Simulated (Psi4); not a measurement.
Single-point calculation, with input and output: AlBH₂OF₂

System: AlBH₂OF₂, SMILES O[B](F)[AlH][F].
Method: r2SCAN/def2-TZVP, RKS (Psi4 1.11).

The geometry comes from this level: PBE0-D4/def2-TZVP.

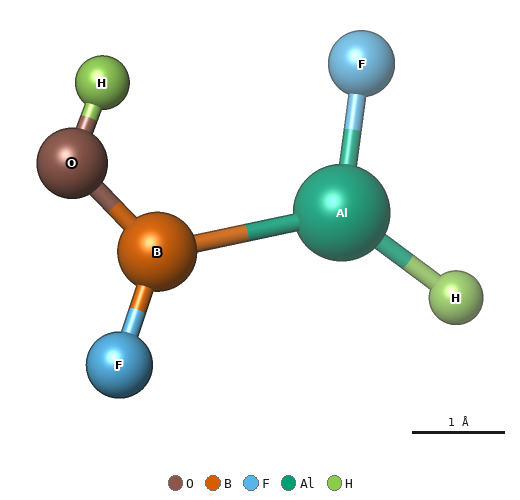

Figure 1. The structure (ball-and-stick view, seen at a tilt). Sticks mark near contacts.

**Input file (run.py)**
```python
import psi4

psi4.set_memory(1600000000)
psi4.set_num_threads(1)
psi4.core.set_output_file('output.dat', False)

m = psi4.geometry("""
O      0.462300    -0.166500     1.769000
B      0.511800    -0.675600     0.519100
F      1.170800    -1.824800     0.394500
Al    -0.411500     0.301600    -1.162100
F     -1.152700     1.713100    -0.697800
H     -0.019900     0.662300     1.825000
H     -0.499600    -0.078200    -2.693300
symmetry c1
""")

options = {'basis': 'def2-TZVP', 'puream': True, 'scf_type': 'df', 'dft_radial_points': 99, 'dft_spherical_points': 590, 'df_basis_scf': 'cc-pvqz-jkfit'}
psi4.set_options(options)

result = psi4.energy('r2scan')
print('E =', round(result, 9))
```

Machine: 1 thread of Intel Xeon @ 2.50GHz (Skylake/Cascade Lake), 16 GiB of memory available, shared host.

Launch command:
```bash
python run.py
```

**Output**
```
=> Loading Basis Set <=

    Name: DEF2-TZVP
    Role: ORBITAL
    Keyword: BASIS

         ---------------------------------------------------------
                                   SCF
                              RKS Reference
                        1 Threads,   1525 MiB Core
         ---------------------------------------------------------

  ==> Geometry <==

    Molecular point group: c1
    Full point group: C1

    Geometry (in Angstrom), charge = 0, multiplicity = 1:

       Center              X                  Y                   Z               Mass
    ------------   -----------------  -----------------  -----------------  -----------------
         O            0.443720770579    -0.129298665906     1.811369120630    15.994914619570
         B            0.493220770579    -0.638398665906     0.561469120630    11.009305360000
         F            1.152220770579    -1.787598665906     0.436869120630    18.998403162730
         AL          -0.430079229421     0.338801334094    -1.119730879370    26.981538530000
         F           -1.171279229421     1.750301334094    -0.655430879370    18.998403162730
         H           -0.038479229421     0.699501334094     1.867369120630     1.007825032230
         H           -0.518179229421    -0.040998665906    -2.650930879370     1.007825032230

  Running in c1 symmetry.

  Rotational constants: A =      0.24644  B =      0.07223  C =      0.05586 [cm^-1]
  Rotational constants: A =   7388.22733  B =   2165.32515  C =   1674.55284 [MHz]
  Nuclear repulsion =  190.104529715395870

  Charge       = 0
  Multiplicity = 1
  Electrons    = 46
  Nalpha       = 23
  Nbeta        = 23

  ==> Algorithm <==

  SCF Algorithm Type is DF.
  DIIS enabled.
  MOM disabled.
  Fractional occupation disabled.
  Guess Type is SAD.
  Energy threshold   = 1.00e-06
  Density threshold  = 1.00e-06
  Integral threshold = 1.00e-12

  ==> Primary Basis <==

  Basis Set: DEF2-TZVP
    Blend: DEF2-TZVP
    Number of shells: 65
    Number of basis functions: 173
    Number of Cartesian functions: 198
    Spherical Harmonics?: true
    Max angular momentum: 3

  ==> DFT Potential <==

   => LibXC <=

    Version 7.1.2

   => Composite Functional: R2SCAN <=

    r2SCAN Meta-GGA XC Functional  (0.1021/acs.jpclett.0c02405)

    Deriv               =              1
    GGA                 =           TRUE
    Meta                =           TRUE

    Exchange Hybrid     =          FALSE
    MP2 Hybrid          =          FALSE

   => Exchange Functionals <=

    1.0000   XC_MGGA_X_R2SCAN

   => Correlation Functionals <=

    1.0000   XC_MGGA_C_R2SCAN

   => LibXC Density Thresholds  <==

    XC_MGGA_C_R2SCAN:  1.00E-15
    XC_MGGA_X_R2SCAN:  1.00E-11

   => Molecular Quadrature <=

    Radial Scheme          =       TREUTLER
    Pruning Scheme         =           NONE
    Nuclear Scheme         =       TREUTLER

    Blocking Scheme        =         OCTREE
    BS radius alpha        =              1
    Pruning alpha          =              1
    Radial Points          =             99
    Spherical Points       =            590
    Total Points           =         391313
    Total Blocks           =           2883
    Max Points             =            256
    Max Functions          =            157
    Weights Tolerance      =       1.00E-15

   => Loading Basis Set <=

    Name: CC-PVQZ-JKFIT
    Role: JKFIT
    Keyword: DF_BASIS_SCF

  ==> Integral Setup <==

  DFHelper Memory: AOs need 0.147 GiB; user supplied 0.147 GiB.
  SCF_SUBTYPE=INCORE selected. In-core MEM_DF algorithm will be used.
  Using in-core AOs.

  ==> MemDFJK: Density-Fitted J/K Matrices <==

    J tasked:                   Yes
    K tasked:                    No
    wK tasked:                   No
    Memory [MiB]:               150
    Algorithm:                 Core
    Schwarz Cutoff:           1E-12
    Mask sparsity (%):       9.2552
    Fitting Condition:        1E-10

   => Auxiliary Basis Set <=

  Basis Set: CC-PVQZ-JKFIT
    Blend: CC-PVQZ-JKFIT
    Number of shells: 178
    Number of basis functions: 674
    Number of Cartesian functions: 891
    Spherical Harmonics?: true
    Max angular momentum: 5

  Cached 25.0% of DFT collocation blocks in 0.789 [GiB].

  Minimum eigenvalue in the overlap matrix is 5.8666149731E-04.
  Reciprocal condition number of the overlap matrix is 9.1359807447E-05.
    Using symmetric orthogonalization.

  ==> Pre-Iterations <==

  SCF Guess: Superposition of Atomic Densities via on-the-fly atomic UHF (no occupation information).

   -------------------------
    Irrep   Nso     Nmo
   -------------------------
     A        173     173
   -------------------------
    Total     173     173
   -------------------------

  ==> Iterations <==

                           Total Energy        Delta E     RMS |[F,P]|

   @DF-RKS iter SAD:  -542.67803476235713   -5.42678e+02   0.00000e+00
   @DF-RKS iter   1:  -543.24942918823456   -5.71394e-01   5.40422e-03 ADIIS/DIIS
   @DF-RKS iter   2:  -542.36914987804664    8.80279e-01   1.01346e-02 ADIIS/DIIS
   @DF-RKS iter   3:  -543.51141878983924   -1.14227e+00   1.52557e-03 ADIIS/DIIS
   @DF-RKS iter   4:  -543.53706580154903   -2.56470e-02   6.95851e-04 ADIIS/DIIS
   @DF-RKS iter   5:  -543.54100625524222   -3.94045e-03   2.64362e-04 ADIIS/DIIS
   @DF-RKS iter   6:  -543.54161713828205   -6.10883e-04   6.02595e-05 DIIS
   @DF-RKS iter   7:  -543.54166949746354   -5.23592e-05   1.89607e-05 DIIS
   @DF-RKS iter   8:  -543.54167176569354   -2.26823e-06   9.87698e-06 DIIS
   @DF-RKS iter   9:  -543.54167274361203   -9.77918e-07   1.16207e-06 DIIS
   @DF-RKS iter  10:  -543.54167275947395   -1.58619e-08   1.46419e-07 DIIS
  Energy and wave function converged.

  ==> Post-Iterations <==

   Electrons on quadrature grid:
      Ntotal   =   45.9999996424 ; deviation = -3.576e-07

    Orbital Energies [Eh]
    ---------------------

    Doubly Occupied:

       1A    -55.768188     2A    -24.491791     3A    -24.453878
       4A    -18.993110     5A     -6.699543     6A     -4.080470
       7A     -2.624010     8A     -2.616129     9A     -2.612848
      10A     -1.172149    11A     -1.107271    12A     -1.016327
      13A     -0.559906    14A     -0.486730    15A     -0.440707
      16A     -0.425022    17A     -0.411895    18A     -0.386889
      19A     -0.373663    20A     -0.369276    21A     -0.342493
      22A     -0.333588    23A     -0.254001

    Virtual:

      24A     -0.098822    25A     -0.009823    26A      0.014809
      27A      0.015475    28A      0.039913    29A      0.084828
      30A      0.127522    31A      0.140166    32A      0.145645
      33A      0.173614    34A      0.184175    35A      0.198603
      36A      0.207378    37A      0.208253    38A      0.246474
      39A      0.258684    40A      0.269058    41A      0.314128
      42A      0.349652    43A      0.359741    44A      0.442021
      45A      0.463532    46A      0.477572    47A      0.491562
      48A      0.534387    49A      0.538535    50A      0.560016
      51A      0.583443    52A      0.602041    53A      0.645182
      54A      0.653689    55A      0.671807    56A      0.683672
      57A      0.707981    58A      0.732825    59A      0.733922
      60A      0.747429    61A      0.755300    62A      0.777954
      63A      0.793858    64A      0.804806    65A      0.816095
      66A      0.841670    67A      0.874937    68A      0.887540
      69A      0.899122    70A      0.913300    71A      0.958780
      72A      0.979370    73A      1.006008    74A      1.020988
      75A      1.065402    76A      1.124357    77A      1.237146
      78A      1.307225    79A      1.311936    80A      1.404747
      81A      1.575165    82A      1.635468    83A      1.681010
      84A      1.734449    85A      1.776091    86A      1.777883
      87A      1.839464    88A      1.885440    89A      1.892410
      90A      1.929247    91A      1.934442    92A      1.976625
      93A      2.020588    94A      2.057229    95A      2.059111
      96A      2.071915    97A      2.132916    98A      2.163052
      99A      2.175960   100A      2.258975   101A      2.276127
     102A      2.306897   103A      2.347183   104A      2.357577
     105A      2.389939   106A      2.426409   107A      2.483502
     108A      2.502823   109A      2.572530   110A      2.610306
     111A      2.668199   112A      2.682904   113A      2.803768
     114A      2.809000   115A      2.915304   116A      2.931270
     117A      2.966634   118A      2.992836   119A      3.298044
     120A      3.302785   121A      3.420028   122A      3.501241
     123A      3.567148   124A      3.663020   125A      3.699567
     126A      3.990772   127A      4.009218   128A      4.110192
     129A      4.355533   130A      5.287591   131A      5.376305
     132A      5.525045   133A      5.605288   134A      5.693970
     135A      5.878108   136A      6.359717   137A      6.460771
     138A      6.714288   139A      6.735717   140A      6.920105
     141A      6.965800   142A      6.972510   143A      6.975523
     144A      6.978809   145A      6.986147   146A      6.987296
     147A      6.987667   148A      6.988636   149A      6.995582
     150A      7.089043   151A      7.101956   152A      7.181326
     153A      7.207167   154A      7.335657   155A      7.452858
     156A      7.750394   157A      8.398522   158A      8.436185
     159A      8.446683   160A      8.500517   161A      8.595694
     162A      8.661145   163A      8.756816   164A      8.848822
     165A      8.972307   166A      9.008332   167A      9.198320
     168A      9.507900   169A      9.727257   170A     15.028236
     171A     43.524073   172A     56.885181   173A     57.219182

    Final Occupation by Irrep:
              A
    DOCC [    23 ]
    NA   [    23 ]
    NB   [    23 ]

  @DF-RKS Final Energy:  -543.54167275947395

   => Energetics <=

    Nuclear Repulsion Energy =            190.1045297153958700
    One-Electron Energy =               -1133.1469848642675515
    Two-Electron Energy =                 452.4845812902128159
    DFT Exchange-Correlation Energy =     -52.9837989008151240
    Empirical Dispersion Energy =           0.0000000000000000
    VV10 Nonlocal Energy =                  0.0000000000000000
    Total Energy =                       -543.5416727594739541

Computation Completed

Properties will be evaluated at   0.000000,   0.000000,   0.000000 [a0]

Properties computed using the SCF density matrix

 Multipole Moments:

 ------------------------------------------------------------------------------------
     Multipole            Electronic (a.u.)      Nuclear  (a.u.)        Total (a.u.)
 ------------------------------------------------------------------------------------

 L = 1.  Multiply by 2.5417464519 to convert [e a0] to [Debye]
 Dipole X            :          0.4207886           -0.5732381           -0.1524496
 Dipole Y            :         -0.7125378            0.9464908            0.2339530
 Dipole Z            :         -0.0385099           -0.0166682           -0.0551781
 Magnitude           :                                                    0.2846393

 ------------------------------------------------------------------------------------

	total time  =         81 seconds =       1.35 minutes
```

**Standard output**
```
E = -543.541672759
```

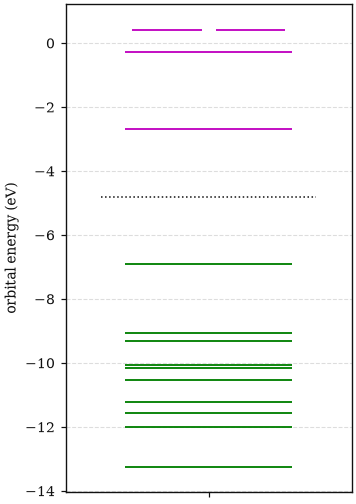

Figure 2. Orbital energies near the frontier; the dotted line parts filled from empty levels, and levels within 0.02 eV of each other stand side by side. Highest filled −6.91 eV, lowest empty −2.69 eV, 4.22 eV apart.

**Summary**

```csv
quantity,value
outcome,converged
total energy,−543.541673 hartree
basis functions,173
HOMO,−6.91 eV
LUMO,−2.69 eV
dipole moment,0.72 D
wall time,83 s
peak memory,1.2 GiB
```
